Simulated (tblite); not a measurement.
Geometry relaxation, with input and output: C6H13NSi

System: C6H13NSi.
Method: GFN2-xTB geometry optimisation, gas phase (tblite 0.8.0).

It belongs to a series of runs on one base structure; here: constitutional isomer.

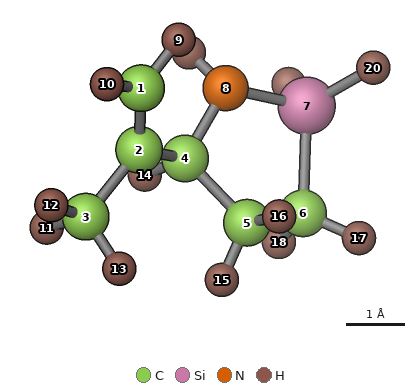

**Figure 1.** The structure as given in the input (ball-and-stick view, seen at an oblique angle; atoms are numbered from 1 in the order of the input). Bond lengths as drawn: C–C 1.34 to 1.55 Å, C–H 1.07 to 1.11 Å, C–N 1.47 Å, C–Si 1.89 Å, H–N 1.02 Å, H–Si 1.47 to 1.49 Å and N–Si 1.73 Å.

**Input file**
```
{"job": {"kind": "relax", "xc": "GFN2-xTB", "basis": "xTB"}, "charge": 0, "multiplicity": 1}
C      2.019500     1.262700    -0.760200
C      1.512200     0.282100    -0.000600
C      2.446100    -0.774500     0.581200
C      0.054000     0.141900     0.378600
C     -0.610700    -1.109200    -0.258700
C     -2.143800    -0.969300    -0.110700
Si    -2.444000     0.893300    -0.242200
N     -0.777400     1.293300    -0.000100
H      1.373200     2.028500    -1.181800
H      3.063100     1.330400    -0.993800
H      2.351000    -0.799300     1.667600
H      3.482800    -0.579300     0.334100
H      2.179800    -1.758900     0.194000
H     -0.005500     0.028500     1.477500
H     -0.269000    -2.032600     0.195100
H     -0.358000    -1.156800    -1.322400
H     -2.672700    -1.539500    -0.866300
H     -2.447800    -1.327800     0.881600
H     -3.214600     1.429900     0.911100
H     -2.861000     1.341400    -1.576400
H     -0.686200     2.032100     0.692000
```

The first line tells a small driver script what to run in tblite; the rest is the geometry in Å.

Hardware: 1 CPU thread, shared host.

Command:
```bash
OMP_NUM_THREADS=1 python <driver script> task.json out
```

**Log**
```
step      E/eV     max force
  0    -656.23549    1.239
  1    -656.26974    0.799
  2    -656.28825    0.586
  3    -656.31940    0.565
  4    -656.35989    0.574
  5    -656.38267    0.362
  6    -656.40560    0.336
  7    -656.41945    0.311
  8    -656.42863    0.208
  9    -656.43523    0.196
 10    -656.44272    0.212
 11    -656.45050    0.303
 12    -656.45725    0.237
 13    -656.46181    0.131
 14    -656.46447    0.138
 15    -656.46618    0.160
 16    -656.46760    0.091
 17    -656.46870    0.064
 18    -656.46983    0.080
 19    -656.47059    0.091
 20    -656.47134    0.060
 21    -656.47177    0.040
 22    -656.47212    0.048
 23    -656.47245    0.055
 24    -656.47275    0.044
 25    -656.47302    0.042
 26    -656.47330    0.042
 27    -656.47360    0.047
 28    -656.47385    0.040
 29    -656.47402    0.027
 30    -656.47416    0.035
 31    -656.47430    0.037
 32    -656.47446    0.034
 33    -656.47462    0.032
 34    -656.47480    0.031
 35    -656.47502    0.043
 36    -656.47531    0.051
 37    -656.47567    0.055
 38    -656.47608    0.061
 39    -656.47655    0.066
 40    -656.47712    0.069
 41    -656.47775    0.070
 42    -656.47838    0.057
 43    -656.47895    0.061
 44    -656.47945    0.057
 45    -656.47990    0.049
 46    -656.48030    0.049
 47    -656.48067    0.048
 48    -656.48105    0.060
 49    -656.48146    0.061
 50    -656.48181    0.043
 51    -656.48205    0.028
 52    -656.48220    0.030
 53    -656.48233    0.034
 54    -656.48247    0.030
 55    -656.48259    0.021
 56    -656.48267    0.020
 57    -656.48273    0.021
 58    -656.48279    0.018
 59    -656.48285    0.015
 60    -656.48289    0.016
 61    -656.48293    0.015
 62    -656.48298    0.017
 63    -656.48306    0.019
 64    -656.48315    0.023
 65    -656.48326    0.025
 66    -656.48339    0.026
 67    -656.48356    0.033
 68    -656.48378    0.037
 69    -656.48401    0.031
 70    -656.48419    0.025
 71    -656.48432    0.026
 72    -656.48446    0.032
 73    -656.48460    0.028
 74    -656.48472    0.019
 75    -656.48480    0.020
 76    -656.48487    0.020
 77    -656.48496    0.021
 78    -656.48505    0.018
 79    -656.48514    0.019
 80    -656.48522    0.019
 81    -656.48531    0.027
 82    -656.48541    0.028
 83    -656.48552    0.026
 84    -656.48561    0.023
 85    -656.48568    0.027
 86    -656.48577    0.030
 87    -656.48593    0.041
 88    -656.48612    0.038
 89    -656.48629    0.030
 90    -656.48641    0.026
 91    -656.48650    0.025
 92    -656.48659    0.033
 93    -656.48667    0.026
 94    -656.48676    0.023
 95    -656.48683    0.019
 96    -656.48689    0.020
 97    -656.48696    0.019
 98    -656.48702    0.016
 99    -656.48709    0.017
100    -656.48714    0.016
101    -656.48719    0.017
102    -656.48722    0.015
103    -656.48726    0.016
104    -656.48730    0.017
105    -656.48734    0.011
106    -656.48736    0.007
```

**Trajectory as extended XYZ (Å, eV, eV/Å), 5 of the 107 frames kept, from step=0 to step=106**
```
21
Properties=species:S:1:pos:R:3:forces:R:3 step=0 energy=-656.23549
C     2.0195    1.2627   -0.7602   -1.0990  -0.3990   0.4090
C     1.5122    0.2821   -0.0006    0.9380   0.3200  -0.3030
C     2.4461   -0.7745    0.5812   -0.6280   0.2020  -0.0800
C     0.0540    0.1419    0.3786   -0.3190  -0.1750  -0.0710
C    -0.6107   -1.1092   -0.2587   -0.4240   0.3560  -0.1740
C    -2.1438   -0.9693   -0.1107    0.3430  -0.0350   0.2290
Si   -2.4440    0.8933   -0.2422    0.0090   0.1790   0.1210
N    -0.7774    1.2933   -0.0001    0.1510   0.0900   0.5170
H     1.3732    2.0285   -1.1818    0.1820  -0.2470   0.1380
H     3.0631    1.3304   -0.9938    0.1150  -0.0520   0.0120
H     2.3510   -0.7993    1.6676   -0.0340  -0.0290  -0.0470
H     3.4828   -0.5793    0.3341    0.0090   0.1210  -0.0930
H     2.1798   -1.7589    0.1940    0.0040   0.0470   0.0510
H    -0.0055    0.0285    1.4775    0.1590  -0.1340  -0.1120
H    -0.2690   -2.0326    0.1951    0.1600  -0.0600   0.1910
H    -0.3580   -1.1568   -1.3224    0.0140   0.1810   0.0920
H    -2.6727   -1.5395   -0.8663    0.0480  -0.2060   0.0560
H    -2.4478   -1.3278    0.8816    0.0310  -0.0410  -0.2910
H    -3.2146    1.4299    0.9111   -0.0970  -0.1450  -0.3940
H    -2.8610    1.3414   -1.5764   -0.0240   0.0050   0.1690
H    -0.6862    2.0321    0.6920    0.4620   0.0240  -0.4200
21
Properties=species:S:1:pos:R:3:forces:R:3 step=26 energy=-656.47330
C     1.9185    1.2402   -0.7503   -0.0240  -0.0280  -0.0010
C     1.4956    0.2699    0.0440   -0.0010   0.0220  -0.0020
C     2.4229   -0.7733    0.5923    0.0010  -0.0070   0.0080
C     0.0520    0.1101    0.4594    0.0180  -0.0290  -0.0020
C    -0.6037   -1.0842   -0.2533    0.0140  -0.0050  -0.0110
C    -2.1166   -0.9596   -0.1036   -0.0030   0.0070   0.0040
Si   -2.4154    0.9150   -0.2087    0.0140  -0.0280  -0.0170
N    -0.7729    1.2565    0.1327    0.0100  -0.0370   0.0160
H     1.2481    1.9753   -1.1591   -0.0170   0.0060  -0.0140
H     2.9541    1.3274   -1.0332   -0.0010  -0.0050   0.0000
H     2.3459   -0.8247    1.6779    0.0000   0.0090   0.0010
H     3.4537   -0.5575    0.3233   -0.0110   0.0050  -0.0030
H     2.1580   -1.7524    0.1952    0.0200  -0.0070   0.0030
H     0.0372   -0.0788    1.5484   -0.0230   0.0210  -0.0130
H    -0.2304   -2.0286    0.1466   -0.0050   0.0080   0.0030
H    -0.3402   -1.0298   -1.3109    0.0090   0.0090  -0.0170
H    -2.6318   -1.5515   -0.8569    0.0160   0.0170  -0.0050
H    -2.4229   -1.3470    0.8684   -0.0150   0.0190   0.0120
H    -3.3798    1.3745    0.7987   -0.0050   0.0110   0.0000
H    -2.7831    1.3957   -1.5446    0.0040   0.0030   0.0140
H    -0.3984    2.1395    0.4332    0.0000   0.0080   0.0260
21
Properties=species:S:1:pos:R:3:forces:R:3 step=53 energy=-656.48233
C     1.8346    1.1684   -0.8322   -0.0010  -0.0070   0.0080
C     1.4858    0.2465    0.0505   -0.0100   0.0070  -0.0080
C     2.4665   -0.7252    0.6352   -0.0030   0.0040   0.0030
C     0.0563    0.0643    0.5036   -0.0070  -0.0090   0.0000
C    -0.6130   -1.0837   -0.2707   -0.0060   0.0070   0.0060
C    -2.1252   -0.9339   -0.1391    0.0020  -0.0050   0.0000
Si   -2.3821    0.9475   -0.2093    0.0120  -0.0270  -0.0170
N    -0.7673    1.2343    0.2741    0.0050  -0.0150  -0.0060
H     1.1126    1.8408   -1.2623   -0.0070  -0.0010   0.0050
H     2.8525    1.2803   -1.1643    0.0190  -0.0020   0.0000
H     2.3897   -0.7451    1.7216    0.0020   0.0160   0.0050
H     3.4846   -0.4640    0.3596   -0.0010   0.0020  -0.0140
H     2.2561   -1.7308    0.2712    0.0000   0.0040   0.0020
H     0.0618   -0.1882    1.5784   -0.0010   0.0130  -0.0070
H    -0.2593   -2.0500    0.0948   -0.0160   0.0130  -0.0160
H    -0.3354   -0.9896   -1.3230    0.0110   0.0010   0.0200
H    -2.6361   -1.5027   -0.9124   -0.0090   0.0130   0.0060
H    -2.4554   -1.3267    0.8230   -0.0020  -0.0110  -0.0100
H    -3.3950    1.4213    0.7391   -0.0050   0.0070   0.0120
H    -2.6573    1.4570   -1.5586    0.0040   0.0030   0.0070
H    -0.3833    2.0964    0.6201    0.0160  -0.0100   0.0010
21
Properties=species:S:1:pos:R:3:forces:R:3 step=80 energy=-656.48522
C     1.7976    1.1332   -0.8605   -0.0030   0.0000   0.0050
C     1.4802    0.2264    0.0495   -0.0110   0.0020   0.0030
C     2.4974   -0.6847    0.6664   -0.0060   0.0040   0.0050
C     0.0565    0.0230    0.5150   -0.0110   0.0030  -0.0080
C    -0.6290   -1.0954   -0.2893    0.0000  -0.0020  -0.0030
C    -2.1412   -0.9216   -0.1778    0.0080  -0.0130   0.0090
Si   -2.3674    0.9637   -0.1948    0.0040  -0.0070  -0.0020
N    -0.7622    1.2045    0.3367   -0.0010   0.0050  -0.0040
H     1.0512    1.7691   -1.3049    0.0090   0.0030  -0.0060
H     2.8120    1.2700   -1.1954   -0.0070  -0.0030  -0.0110
H     2.4856   -0.5895    1.7519   -0.0010  -0.0090   0.0000
H     3.4952   -0.4493    0.3054   -0.0010  -0.0130  -0.0030
H     2.2720   -1.7220    0.4196   -0.0060   0.0110   0.0140
H     0.0745   -0.2608    1.5816    0.0020   0.0020  -0.0160
H    -0.2995   -2.0755    0.0606   -0.0040  -0.0010  -0.0090
H    -0.3347   -0.9875   -1.3352    0.0090   0.0030   0.0020
H    -2.6510   -1.4539   -0.9775    0.0130   0.0040  -0.0010
H    -2.4972   -1.3407    0.7631    0.0040  -0.0060   0.0110
H    -3.3808    1.4378    0.7525   -0.0090   0.0000   0.0100
H    -2.6198    1.5116   -1.5337    0.0050   0.0060  -0.0060
H    -0.3483    2.0584    0.6664    0.0060   0.0100   0.0120
21
Properties=species:S:1:pos:R:3:forces:R:3 step=106 energy=-656.48736
C     1.8050    1.1195   -0.8726    0.0020   0.0040   0.0000
C     1.4824    0.2258    0.0482   -0.0040   0.0050  -0.0010
C     2.4908   -0.6780    0.6894   -0.0020   0.0060   0.0010
C     0.0562    0.0262    0.5051   -0.0050  -0.0030  -0.0010
C    -0.6220   -1.0847   -0.3142   -0.0020  -0.0030  -0.0030
C    -2.1343   -0.9246   -0.1941    0.0010  -0.0010  -0.0020
Si   -2.3748    0.9596   -0.1753    0.0030   0.0010   0.0020
N    -0.7602    1.2096    0.3260    0.0000  -0.0030   0.0010
H     1.0618    1.7530   -1.3253   -0.0020  -0.0010  -0.0020
H     2.8196    1.2497   -1.2089    0.0050  -0.0050  -0.0010
H     2.5514   -0.4778    1.7590    0.0000  -0.0010   0.0070
H     3.4747   -0.5336    0.2513    0.0040  -0.0030   0.0010
H     2.1983   -1.7196    0.5635    0.0020   0.0010  -0.0030
H     0.0674   -0.2667    1.5687   -0.0010   0.0010  -0.0010
H    -0.2848   -2.0683    0.0178    0.0020  -0.0020  -0.0030
H    -0.3299   -0.9571   -1.3583   -0.0020   0.0030  -0.0020
H    -2.6411   -1.4436   -1.0041   -0.0020  -0.0030   0.0030
H    -2.4833   -1.3665    0.7395   -0.0010   0.0040  -0.0020
H    -3.3862    1.3982    0.7928    0.0020   0.0000   0.0040
H    -2.6413    1.5396   -1.4976   -0.0020  -0.0030   0.0010
H    -0.3587    2.0565    0.6886    0.0030   0.0030   0.0000
```

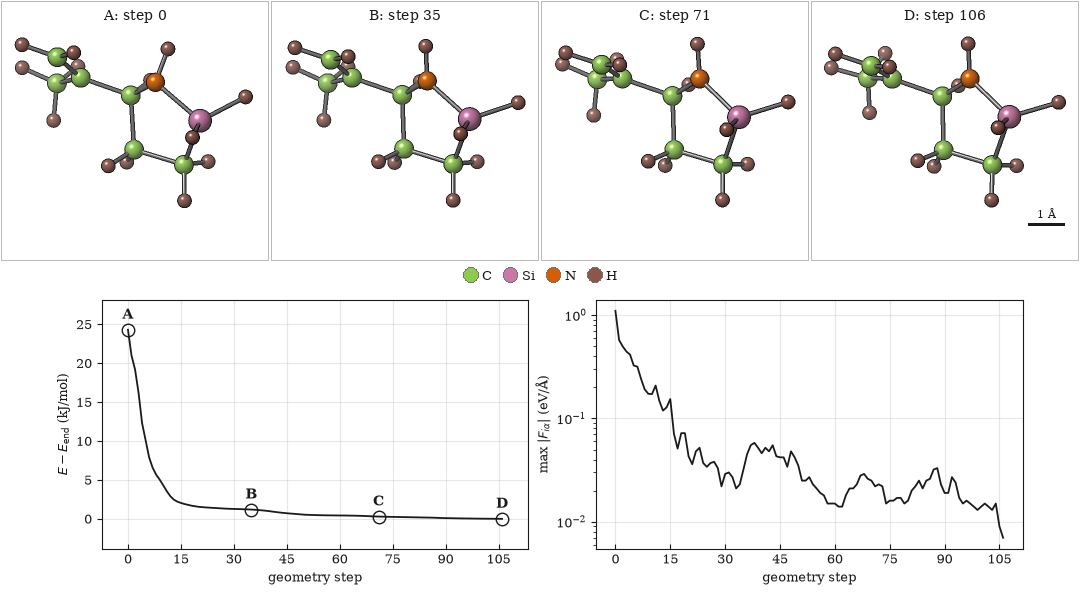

**Figure 2.** Frames of the relaxation (ball-and-stick view, seen at a tilt) above the curves, on which the letters mark them (steps are counted from 0).

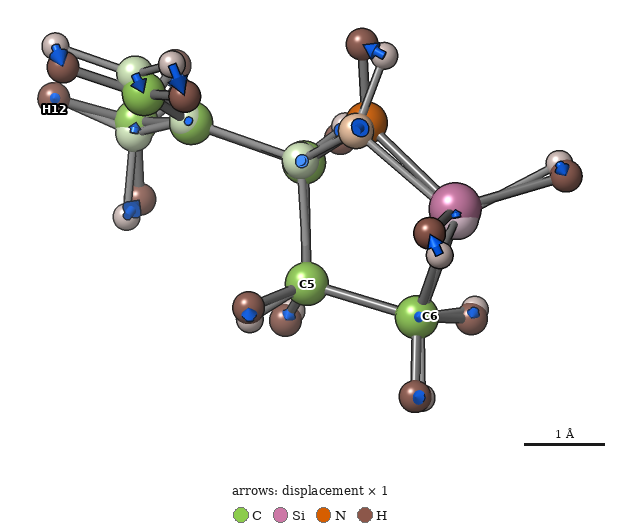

**Figure 3.** Start (faint) and end (solid) with the displacements as blue arrows, at true length (ball-and-stick view, seen at a tilt). The two geometries are laid on each other by the best rigid fit. Over 106 geometry steps the energy falls by 24.3 kJ/mol. Largest force component: 1.1 eV/Å at the start, 0.007 eV/Å at the end. The largest move after the best rigid fit is that of H9, 0.44 Å. By element the largest moves are H 0.44 Å, N 0.34 Å, C 0.28 Å, Si 0.11 Å. Among the contacts that change: C2–C3 1.525 → 1.498 Å, Si7–N8 1.731 → 1.709 Å, C5–C6 1.547 → 1.525 Å, C4–N8 1.470 → 1.449 Å. Among the angles that change: Si7–N8–H21 110.5° → 127.3°, N8–Si7–H19 107.9° → 114.5°, H19–Si7–H20 116.6° → 110.6°. (Atoms are counted from 1 in the order of the input.)

**Summary**

```json
{"quantity": "outcome", "value": "converged"}
{"quantity": "total energy", "value": "−656.4874 eV"}
{"quantity": "peak memory", "value": "0.18 GiB"}
```

The GFN2-xTB geometry optimisation behind this (21 atoms in its input) took 0.49 s on one thread of AMD EPYC 9R45. The machine was shared with other jobs, which can slow a run.
